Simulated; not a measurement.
## Stack of VSi2P4 under Y2CF2 MXene, shifted by a third of the diagonal in a perpendicular field

What dipole does a perpendicular field induce in the stack of VSi2P4 under Y2CF2 MXene, shifted by a third of the diagonal? A positive field points along +c.

Main program and level: unnamed code; plane-wave DFT, LDA, built-in PAW.

## Step 1: The structure

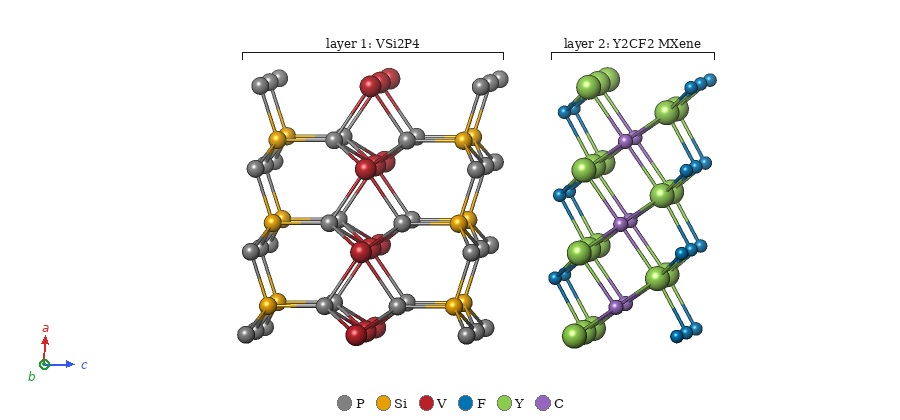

The starting structure, seen from the side, with the c axis across the page (phosphorus grey, silicon orange, vanadium red, fluorine blue, yttrium green, carbon purple). 3×2×1 cells are drawn. Bonds to atoms that aren't drawn are left out. Some periodic images of atoms are drawn too.

The cell holds 12 atoms: 4 P, 2 Si, 1 V, 2 F, 2 Y and 1 C. Its edges and angles: a = 3.479 Å, b = 3.479 Å, c = 63.187 Å, α = 90.0°, β = 90.0°, γ = 120.0°. Regions: layer 1: VSi2P4, 7 atoms (4 P, 2 Si and 1 V); layer 2: Y2CF2 MXene, 5 atoms (2 F, 2 Y and 1 C). Vacuum lies along c.

As a file:

```cif
data_structure
_symmetry_space_group_name_H-M 'P 1'
_symmetry_Int_Tables_number 1
_cell_length_a 3.4789
_cell_length_b 3.4789
_cell_length_c 63.1866
_cell_angle_alpha 90.000
_cell_angle_beta 90.000
_cell_angle_gamma 120.000
_cell_volume 662.27
loop_
_atom_site_label
_atom_site_type_symbol
_atom_site_fract_x
_atom_site_fract_y
_atom_site_fract_z
_atom_site_occupancy
P1 P 0.00000 0.00000 0.37271 1
Si2 Si 0.33333 0.66667 0.38290 1
P3 P 0.33333 0.66667 0.41630 1
V4 V 0.00000 0.00000 0.43784 1
P5 P 0.33333 0.66667 0.45939 1
Si6 Si 0.33333 0.66667 0.49278 1
P7 P 0.00000 0.00000 0.50298 1
F8 F 0.66667 0.33333 0.54967 1
Y9 Y 0.00000 0.00000 0.56676 1
C10 C 0.33333 0.66667 0.58848 1
Y11 Y 0.66667 0.33333 0.61020 1
F12 F 0.00000 0.00000 0.62729 1
```

## Step 2: Relaxing the slab

The starting cell is a guess, so the in-plane lattice and the atoms are relaxed first, with the slab cut off from its images along the normal.

input.yaml reads:

```yaml
crystal:
  lattice:
    - [3.47888, 0.0, 0.0]
    - [-1.73944, 3.0127984567, 0.0]
    - [0.0, 0.0, 63.1865916251]
  atoms:
    - { symbol: P, position: [0.0, 0.0, 0.3727056547] }
    - { symbol: Si, position: [0.3333333333, 0.6666666667, 0.3829046182] }
    - { symbol: P, position: [0.3333333333, 0.6666666667, 0.4162977787] }
    - { symbol: V, position: [0.0, 0.0, 0.4378441809], spin: 1.0 }
    - { symbol: P, position: [0.3333333333, 0.6666666667, 0.4593905832] }
    - { symbol: Si, position: [0.3333333333, 0.6666666667, 0.4927837437] }
    - { symbol: P, position: [0.0, 0.0, 0.5029827072] }
    - { symbol: F, position: [0.6666666667, 0.3333333333, 0.5496698275] }
    - { symbol: "Y", position: [0.0, 0.0, 0.5667649561] }
    - { symbol: C, position: [0.3333333333, 0.6666666667, 0.5884820864] }
    - { symbol: "Y", position: [0.6666666667, 0.3333333333, 0.6101992166] }
    - { symbol: F, position: [0.0, 0.0, 0.6272943453] }
  periodic: [true, true, false]
magnetization:
  spin_polarized: true
kpoints:
  mp_grid: { grid: [12, 12, 1] }
hamiltonian:
  xc: lda
scf:
  occupations: { method: fermi_dirac, width: 0.05 }
  convergence: { dr2_threshold: 1.0e-09 }
relax:
  f_tol: 0.004
  max_steps: 90
  cell: {}
output:
  write_potential: true
  write_density: true
  volumetric_format: npy
```

Run with:

```sh
> dft run input.yaml --threads 4 --pin off --max-ram 12288MiB --backend cpu --events-out ev --progress --plain --runs-dir out
```

Numbers of over 12 decimals in the logs are rounded to 6 here.

Log:

```text
Warning: relax.cell: scf.convergence.dr2_threshold = 1e-9 eV is looser than the 1.76338266431e-10 eV advised for a relaxation that steers and ends on the stress (1e-10 eV for each atom of the cell: 12, times the square of relax.cell.stress_2d_tol = 0.05 N/m over 26.1 Å (the atoms' height at the walk's start and 5 Å past either face), 1.917e-2 GPa, over a crystal's default 0.05). What an SCF threshold leaves in a stress goes as its square root, and in the free energy as the threshold itself, and one threshold admits the most on a small cell: [figures from the program's tests cut] Set scf.convergence.dr2_threshold to 1.76338266431e-10 eV or tighter. [rest of the remark cut]
Engine: dft, aarch64-unknown-linux-gnu
Pseudopotentials: kind: paw
Pseudopotential: P, paw, valence charge 5, recommended cutoff 420 eV (normal), P.paw
Pseudopotential: Si, paw, valence charge 4, recommended cutoff 420 eV (normal), Si.paw
Pseudopotential: V, paw, valence charge 13, recommended cutoff 420 eV (normal), V.paw
Pseudopotential: F, paw, valence charge 7, recommended cutoff 420 eV (normal), F.paw
Pseudopotential: Y, paw, valence charge 11, recommended cutoff 420 eV (normal), Y.paw
Pseudopotential: C, paw, valence charge 4, recommended cutoff 420 eV (normal), C.paw
Functional definition: SPW92
  exchange = slater_x
  correlation = pw_c
Crystal: 12 atoms, lattice volume = 662.269 Å³
Basis set: ecut = 420 eV, 12877 PW (Γ)
Bands: 53, of which v1, the nominal top of the filled ones, is band 41 counted from 1 (40 counted from 0)
Symmetry: 6 space group operations
Space group: P3m1 (ITA 156), of the structure as read, at distance tolerance 8.7e-5 Å
Magnetic group: BNS 156.49 (UNI 1279), of the structure as read, at distance tolerance 8.7e-5 Å
k-points: 19 of 144 (time reversal used)
Non-local potential: P, projectors of the file, l = 0: 2, l = 1: 2, l = 2: 2
Non-local potential: Si, projectors of the file, l = 0: 2, l = 1: 2, l = 2: 2
Non-local potential: V, projectors of the file, l = 0: 3, l = 1: 2, l = 2: 3, l = 3: 1
Non-local potential: F, projectors of the file, l = 0: 2, l = 1: 2, l = 2: 1
Non-local potential: Y, projectors of the file, l = 0: 3, l = 1: 2, l = 2: 2, l = 3: 1
Non-local potential: C, projectors of the file, l = 0: 2, l = 1: 2, l = 2: 1
PAW form: soft (Blöchl's): semilocal exchange-correlation on the pseudo side does not see the compensation charge
PAW frozen core: P, regenerated for the run's functional, and the local potential with it (the file was generated under x = pbe(κ = 0.804, μ = 0.219515), c = pbe(β = 0.066725))
PAW frozen core: Si, regenerated for the run's functional, and the local potential with it (the file was generated under x = pbe(κ = 0.804, μ = 0.219515), c = pbe(β = 0.066725))
PAW frozen core: V, regenerated for the run's functional, and the local potential with it (the file was generated under x = pbe(κ = 0.804, μ = 0.219515), c = pbe(β = 0.066725))
PAW frozen core: F, regenerated for the run's functional, and the local potential with it (the file was generated under x = pbe(κ = 0.804, μ = 0.219515), c = pbe(β = 0.066725))
PAW frozen core: Y, regenerated for the run's functional, and the local potential with it (the file was generated under x = pbe(κ = 0.804, μ = 0.219515), c = pbe(β = 0.066725))
PAW frozen core: C, regenerated for the run's functional, and the local potential with it (the file was generated under x = pbe(κ = 0.804, μ = 0.219515), c = pbe(β = 0.066725))
PAW one-centre angular grid: P, 110 points (default); XC on 64 Gauss nodes
PAW one-centre angular grid: Si, 110 points (default); XC on 64 Gauss nodes
PAW one-centre angular grid: V, 590 points (default); XC on 64 Gauss nodes
PAW one-centre angular grid: F, 110 points (default); XC on 64 Gauss nodes
PAW one-centre angular grid: Y, 590 points (default); XC on 64 Gauss nodes
PAW one-centre angular grid: C, 110 points (default); XC on 64 Gauss nodes
Initial density: superposition of atomic densities (neutral atoms: chi_scale 0, normalization atom)
Starting moments: Σ|m| = 1 μB on 1 of 12 sites
Initial wavefunctions: pseudopotential atomic-orbital guess
Functional: x = slater, c = lda
SCF iter   1: F=—  HF=-16317.748295 eV  |F-HF|=—  |Δ(HF+E_count)|=         —  Δρ=2.53e-2 (↑2.53e-2 ↓2.40e-2)  dr2=3.91e1  dr2_m=6.05e-2  M=0.735 μB ∫|m|=0.920 μB  β_m=0.30  ethr=3.10e-3  ⟨swp⟩=13.8  Hψ=14998  notcnv=0  defer=27
Mixer restart at iter 1: flushing history
preconditioner: auto → LDOS  [metal: Δε(μ)=0.021 eV  Ē_g=8.887 eV  σ=0.050 eV  W_gap=0.10  n_scr=38 (ndim 8)  ℏωp=10.5 eV  f_vac=0.684  D(μ)=3.57/eV (n_scr^D=18)]
spin=Collinear: LDOS preconditioning applied to the charge; magnetization (m = ρ↑ − ρ↓) channel mixes plain (no charge-response kernel on spin).
SCF iter   2: F=—  HF=-16311.522533 eV  |F-HF|=—  |Δ(HF+E_count)|=    6.23e0  Δρ=1.14e-2 (↑1.14e-2 ↓1.07e-2)  dr2=9.91e0  dr2_m=2.35e-2  M=0.765 μB ∫|m|=0.947 μB  β_m=0.38  ethr=3.10e-3  ⟨swp⟩=4.5  Hψ=4822  notcnv=0  defer=179
SCF iter   3: F=—  HF=-16310.172784 eV  |F-HF|=—  |Δ(HF+E_count)|=    1.35e0  Δρ=5.10e-3 (↑5.10e-3 ↓5.06e-3)  dr2=3.52e0  dr2_m=4.89e-3  M=0.773 μB ∫|m|=0.949 μB  β_m=0.49  ethr=3.10e-3  ⟨swp⟩=5.2  Hψ=4951  notcnv=0  defer=149
SCF iter   4: F=—  HF=-16310.035769 eV  |F-HF|=—  |Δ(HF+E_count)|=   1.37e-1  Δρ=1.57e-3 (↑1.57e-3 ↓1.32e-3)  dr2=7.03e-1  dr2_m=7.16e-4  M=0.771 μB ∫|m|=0.930 μB  β_m=0.51  ethr=3.10e-3  ⟨swp⟩=4.0  Hψ=2847  notcnv=0  defer=141
SCF iter   5: F=—  HF=-16310.022452 eV  |F-HF|=—  |Δ(HF+E_count)|=   1.33e-2  Δρ=1.13e-3 (↑1.13e-3 ↓9.82e-4)  dr2=3.54e-1  dr2_m=2.64e-4  M=0.759 μB ∫|m|=0.917 μB  β_m=0.68  ethr=8.68e-4  ⟨swp⟩=4.6  Hψ=3661  notcnv=0  defer=149
SCF iter   6: F=—  HF=-16310.146971 eV  |F-HF|=—  |Δ(HF+E_count)|=   1.25e-1  Δρ=4.20e-3 (↑3.33e-3 ↓4.20e-3)  dr2=2.22e1  dr2_m=6.29e-3  M=0.594 μB ∫|m|=0.810 μB  β_m=0.40  ethr=4.37e-4  ⟨swp⟩=5.8  Hψ=3970  notcnv=0  defer=162  recentre
SCF iter   7: F=—  HF=-16310.015708 eV  |F-HF|=—  |Δ(HF+E_count)|=         —  Δρ=1.16e-3 (↑1.16e-3 ↓8.53e-4)  dr2=2.67e-1  dr2_m=3.87e-3  M=0.697 μB ∫|m|=0.839 μB  β_m=0.40  ethr=4.37e-4  ⟨swp⟩=4.5  Hψ=3128  notcnv=0  defer=135
SCF iter   8: F=—  HF=-16310.004214 eV  |F-HF|=—  |Δ(HF+E_count)|=   1.15e-2  Δρ=6.56e-4 (↑6.56e-4 ↓4.82e-4)  dr2=1.68e-1  dr2_m=1.43e-3  M=0.689 μB ∫|m|=0.827 μB  β_m=0.60  ethr=3.30e-4  ⟨swp⟩=1.8  Hψ=2356  notcnv=0  defer=142
[...]
SCF iter   6: F=—  HF=-16311.705130 eV  |F-HF|=—  |Δ(HF+E_count)|=  9.82e-10  Δρ=5.26e-7 (↑5.26e-7 ↓5.23e-7)  dr2=7.23e-9  dr2_m=8.62e-12  M=0.000 μB ∫|m|=0.000 μB  β_m=0.90  ethr=4.62e-12  ⟨swp⟩=3.0  Hψ=4232  notcnv=0
SCF iter   7: F=—  HF=-16311.705130 eV  |F-HF|=—  |Δ(HF+E_count)|=   3.11e-9  Δρ=7.91e-7 (↑7.79e-7 ↓7.91e-7)  dr2=1.76e-8  dr2_m=4.33e-12  M=0.000 μB ∫|m|=0.000 μB  β_m=0.72  ethr=4.62e-12  ⟨swp⟩=3.4  Hψ=4233  notcnv=0  recentre
SCF iter   8: F=—  HF=-16311.705130 eV  |F-HF|=—  |Δ(HF+E_count)|=   5.74e-9  Δρ=1.19e-6 (↑1.16e-6 ↓1.19e-6)  dr2=3.52e-8  dr2_m=2.67e-11  M=0.000 μB ∫|m|=0.000 μB  β_m=0.86  ethr=4.62e-12  ⟨swp⟩=2.4  Hψ=3516  notcnv=0
SCF iter   9: F=—  HF=-16311.705130 eV  |F-HF|=—  |Δ(HF+E_count)|=   2.30e-9  Δρ=1.28e-6 (↑1.28e-6 ↓1.28e-6)  dr2=4.20e-8  dr2_m=3.39e-13  M=-0.000 μB ∫|m|=0.000 μB  β_m=0.87  ethr=4.62e-12  ⟨swp⟩=2.0  Hψ=2701  notcnv=0
SCF iter  10: F=—  HF=-16311.705130 eV  |F-HF|=—  |Δ(HF+E_count)|=   1.29e-8  Δρ=1.65e-7 (↑1.60e-7 ↓1.65e-7)  dr2=6.02e-10  dr2_m=1.41e-12  M=0.000 μB ∫|m|=0.000 μB  β_m=0.72  ethr=4.62e-12  ⟨swp⟩=3.1  Hψ=4454  notcnv=0
SCF iter  11: F=—  HF=-16311.705130 eV  |F-HF|=—  |Δ(HF+E_count)|=    0.00e0  Δρ=8.95e-8 (↑8.95e-8 ↓7.45e-8)  dr2=1.57e-9  dr2_m=5.98e-13  M=0.000 μB ∫|m|=0.000 μB  β_m=0.58  ethr=1.00e-12  ⟨swp⟩=3.1  Hψ=3856  notcnv=0
SCF iter  12: F=-16311.705130 eV  HF=-16311.705130 eV  |F-HF|=6.37e-10  |Δ(HF+E_count)|=  1.06e-10  Δρ=5.30e-8 (↑5.30e-8 ↓4.16e-8)  dr2=5.68e-10  dr2_m=2.69e-13  M=0.000 μB ∫|m|=0.000 μB  ethr=1.00e-12  ⟨swp⟩=13.2  Hψ=14244  notcnv=0
the starting moments were not kept: the SCF closed with an absolute magnetisation of 2.3e-5 μB, where they sum to 1 μB in size (1 site). That is at most 0.1 of that sum. Measured as dr2_m measures the in/out step, that magnetisation stands 2.6e-10 eV from none, at or under the dr2_threshold of 1.0e-9 eV: it is no larger than a step whose dr2_m would equal this threshold.
SCF 13 converged in 12 iterations: F = -16311.705130 eV  dr2 = 5.68e-10
relax step  13: F+E_penalty+E_count = -16311.70512979 eV  Δ(F+E_penalty+E_count) = +2.647e-5 eV  max|allowed force component| = 7.668e-4 eV/Å  Δτ_max = 0.0000 Å  P = -0.001 N/m  Ω = 655.211 Å³  fix = [c, alpha, beta]  reactions: c -0.000 N/m  stress off target by 7.34e-4 N/m on what of the cell is left free  SCF on the basis re-selected at this cell (its energy is not comparable with the rows above)  (12 SCF iters)
basis re-selected at this cell: Δ(F+E_penalty+E_count) = +2.647e-5 eV, ΔP = -0.000 N/m vs the last step (what re-selecting the basis moved, of the pressure what is left beyond the Pulay correction that the steps carried, after the strain that the cell walked since its last selection, with what the two solves' SCF thresholds leave and, on support functions, any second-order correction that the steps lacked; it is no m [...]
WARN: The output density's exchange-correlation potential varies sharply where the density is thin. Do not read a vacuum level from v_tot or v_xc, or from such a field of the output density. On a cell that repeats whose density bears no net charge and no dipole along the vacuum's axis use v_es (v_loc + v_h of the components); under efield.dipole_correction with no amplitude use v_es + v_field, which holds any externa [...]
SCF converged after 12 iterations
Magnetization: 0.0000 μB (40.5000 up, 40.5000 down)
Absolute magnetization: 0.0000 μB (∫|ρ↑−ρ↓|, with the PAW one-centre terms)
Spin contamination: 0.0000 ħ² per cell (⟨S²⟩ above its minimum at these occupations)
Per-site moments (μB) at R_I (Å): [(8.972324891771566e-9, 0.923809), (1.5991098595048548e-7, 0.923809), (-4.987963417816444e-7, 0.928325), (1.5951731143187613e-5, 0.986381), (-5.018007950849864e-7, 0.922677), (1.30240696503258e-7, 0.922677), (-2.8914257397742184e-9, 0.925143), (-1.192887066450775e-9, 0.929430), (-1.0169743597216407e-9, 0.929430), (-7.07139594931712e-9, 0.997372), (-2.6841871149575025e-10, 0.949538), (-1.9632330166571115e-9, 0.949538)]
Free energy (F): -16311.705130 eV
Harris-Foulkes:  -16311.705130 eV  (|F-HF|=6.37e-10)
Internal energy: -16311.670905 eV  (E = F + TS)
E sigma→0 (E₀):  -16311.688018 eV
Entropy (-TS):   -0.034224 eV (-2.852 meV/atom)
Fermi energy:    -5.002519 eV
--- Per-component energies (eV) ---
  E_band       = -1538.792306
  E_kinetic    = 1822.579272
  E_local      = -559584.775799  (includes V_loc(G=0)·N_el)
  E_nonlocal   = 440.638784
  E_hartree    = 278722.220200
  E_xc         = -1037.492402
  E_vxc        = -1169.712938  (∫ρ·V_xc dr)
  E_paw        = -10109.467263  (= ΣΔE_a)
  E_vpaw       = -491.966843  (= ΣTr[D̂ρ^β])
  E_aug_tail   = 0.004348  (compensation charges beyond the density's cutoff)
  E_ewald      = 273432.689229
  E_core_change = 1.932725  (= ΣΔE_core)
  E_smearing   = -0.034224  (= −TS)
  E_closure    = 0.000000  (closes the sum)
  Σ components = -16311.705130   (vs F -16311.705130, Δ=0.00e0)
--- Forces (eV/Å), atoms counted from 1 ---
  atom   1  P      0.00000000     0.00000000     0.00042710
  atom   2  Si     0.00000000    -0.00000000     0.00035262
  atom   3  P      0.00000000     0.00000000    -0.00008424
  atom   4  V     -0.00000000     0.00000000     0.00011582
  atom   5  P      0.00000000     0.00000000     0.00101677
  atom   6  Si    -0.00000000    -0.00000000    -0.00040099
  atom   7  P      0.00000000     0.00000000     0.00031052
  atom   8  F      0.00000000    -0.00000000     0.00009899
  atom   9  Y      0.00000000    -0.00000000     0.00004153
  atom  10  C     -0.00000000     0.00000000     0.00028833
  atom  11  Y     -0.00000000     0.00000000     0.00038617
  atom  12  F      0.00000000     0.00000000     0.00044698
  max |Σ_I F_I| component: 3.00e-3 eV/Å
--- 2D stress c σ (N/m, compression-positive) ---
       -0.000734       0.000000       0.000000
        0.000000      -0.000734      -0.000000
        0.000000      -0.000000      -0.000000
  P = ½ c Tr σ = -0.0007 N/m
--- Band table (eV; the first three rows and the last of 38) ---
  k-point 0 ↑: bands = [... 37 lower, -5.4157, -4.9634, -4.9634, -4.5768, -2.3043, -2.3043, -2.1652, -2.0422, ... 8 higher]
  k-point 1 ↑: bands = [... 37 lower, -5.4474, -5.1906, -5.0018, -4.5737, -2.5584, -2.3269, -2.1935, -2.1551, ... 8 higher]
  k-point 2 ↑: bands = [... 37 lower, -5.7540, -5.5676, -5.0839, -4.7128, -2.9584, -2.7919, -2.6729, -2.2374, ... 8 higher]
  k-point 18 ↓: bands = [... 37 lower, -6.3560, -5.8028, -5.7520, -4.6169, -4.1030, -3.3504, -3.3328, -2.6655, ... 8 higher]
  the weakly bound empty levels are not read free of the cell's end (no_gap_told)
--- Relaxed structure (11 steps of the walk, 10 accepted, 2 SCFs on fresh bases) ---
  F+E_penalty+E_count = -16311.70512979 eV   max|allowed force component| = 7.668e-4 eV/Å   (the final SCF, on the basis selected at the relaxed cell)
  cell:  # Å, volume = 655.2111 Å³
    - [3.460293, 0, 0]
    - [-1.730146, 2.996701, 0]
    - [0, 0, 63.1865916251]
  atoms:
    - { symbol: P, position: [-1.2335811384544473e-17, -3.3923481308708995e-17, 0.365737] }
    - { symbol: Si, position: [0.333333, 0.666667, 0.381755] }
    - { symbol: P, position: [0.333333, 0.666667, 0.417371] }
    - { symbol: V, position: [-1.2335811384544487e-17, -3.3923481308709025e-17, 0.438168] }
    - { symbol: P, position: [0.333333, 0.666667, 0.459001] }
    - { symbol: Si, position: [0.333333, 0.666667, 0.494400] }
    - { symbol: P, position: [-1.233581138454447e-17, -3.3923481308708995e-17, 0.510531] }
    - { symbol: F, position: [0.666667, 0.333333, 0.549288] }
    - { symbol: Y, position: [-1.2335811384544352e-17, -3.392348130870871e-17, 0.565777] }
    - { symbol: C, position: [0.333333, 0.666667, 0.588028] }
    - { symbol: Y, position: [0.666667, 0.333333, 0.609583] }
    - { symbol: F, position: [-1.2335811384544381e-17, -3.392348130870881e-17, 0.627680] }
```

It took 15 min on 4 threads of Arm Neoverse V1, shared host; peak memory 1.8 GiB; 58 min of CPU time.

Relaxation path:

```csv
step,energy less that of the first step (eV),largest force component (eV/Å),volume (Å³)
1,0.0000,3.4547,662.27
2,-1.2934,1.8262,663.25
3,-1.6436,0.6975,655.52
4,-1.6807,0.7290,655.16
5,-1.7064,0.1169,652.79
6,-1.7075,0.0351,655.77
7,-1.7069,0.1315,655.48
8,-1.7080,0.0127,655.33
9,-1.7082,0.0071,655.25
10,-1.7082,0.0012,655.33
11*,-1.7054,0.0011,655.33
12,-1.7054,0.0008,655.21
13*,-1.7054,0.0008,655.21
```

Relaxation steps marked * repeat the geometry before them on a plane-wave basis chosen anew for their cell, so energy and pressure can jump there. Relaxation step 7 was tried and not accepted.

Forces are held to the 6 operations that the run works with; a distortion that breaks them can't arise in this run.

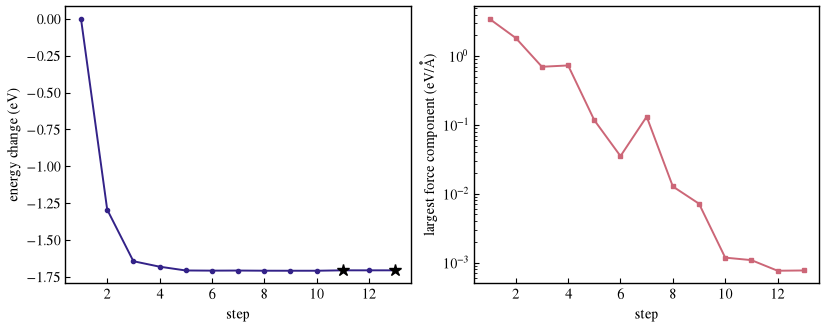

Energy and largest force along the relaxation. Stars mark steps on a basis chosen anew.

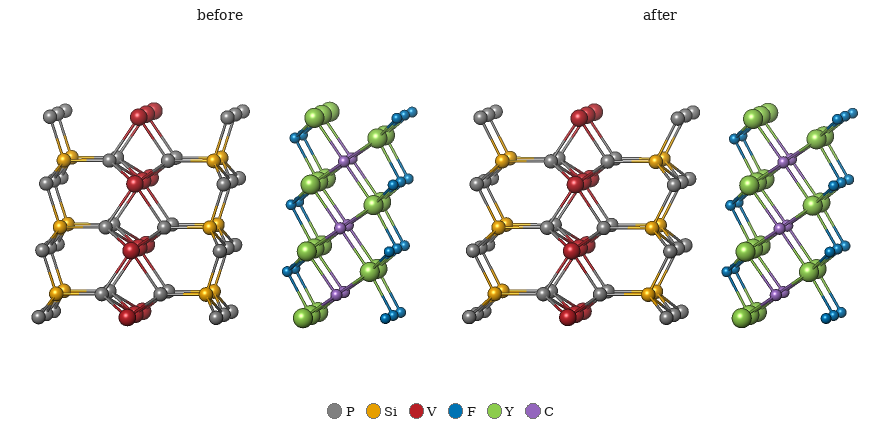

Before and after, at one scale. Bonds to atoms that aren't drawn are left out.

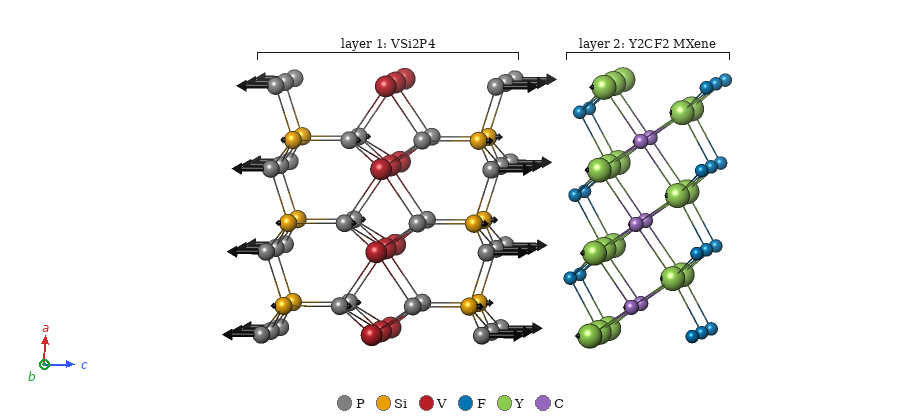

Displacements in the relaxation, exaggerated, measured against the changing cell; the longest in the cell stands for 0.48 Å. Bonds to atoms that aren't drawn are left out. 3×2×1 cells are drawn. Some periodic images of atoms are drawn too.

```
cell as run  before  after  change
      a (Å)   3.479  3.460  -0.5 %
      b (Å)   3.479  3.460  -0.5 %
```

The atoms that moved most (Å, along periodic axes as changes of fractional coordinates times the final cell, across vacuum about the mean position):

```
atom     dx     dy      dz  length
  P7  0.000  0.000   0.477   0.477
  P1  0.000  0.000  -0.440   0.440
 Si6  0.000  0.000   0.102   0.102
 Si2  0.000  0.000  -0.073   0.073
  P3  0.000  0.000   0.068   0.068
  Y9  0.000  0.000  -0.062   0.062
 Y11  0.000  0.000  -0.039   0.039
 C10  0.000  0.000  -0.029   0.029
```

Final coordinates:

```cif
data_structure
_symmetry_space_group_name_H-M 'P 1'
_symmetry_Int_Tables_number 1
_cell_length_a 3.4603
_cell_length_b 3.4603
_cell_length_c 63.1866
_cell_angle_alpha 90.000
_cell_angle_beta 90.000
_cell_angle_gamma 120.000
_cell_volume 655.21
loop_
_atom_site_label
_atom_site_type_symbol
_atom_site_fract_x
_atom_site_fract_y
_atom_site_fract_z
_atom_site_occupancy
P1 P 0.00000 0.00000 0.36574 1
Si2 Si 0.33333 0.66667 0.38175 1
P3 P 0.33333 0.66667 0.41737 1
V4 V 0.00000 0.00000 0.43817 1
P5 P 0.33333 0.66667 0.45900 1
Si6 Si 0.33333 0.66667 0.49440 1
P7 P 0.00000 0.00000 0.51053 1
F8 F 0.66667 0.33333 0.54929 1
Y9 Y 0.00000 0.00000 0.56578 1
C10 C 0.33333 0.66667 0.58803 1
Y11 Y 0.66667 0.33333 0.60958 1
F12 F 0.00000 0.00000 0.62768 1
```

Numbers from this step:

```
energy at zero smearing : -16311.6880 eV
```

The lattice constant a goes from 3.479 to 3.460 Å.

(Continued in part 2 of 4.)

[Logs are printed without paths, hosts, clocks, repeated set-up lines and the standing remarks that a program may print on its own settings, such as how far it seeks lower states.]

[Hosts, paths, dates, database ids (printed as entryN), source tags and the programs' standing remarks are cut or masked in the printed files.]

[Maps of the electrostatic potential energy from the program leave out the sawtooth potential of an applied field or a dipole correction, so their vacuum need not be flat; planar profiles and work functions include it.]
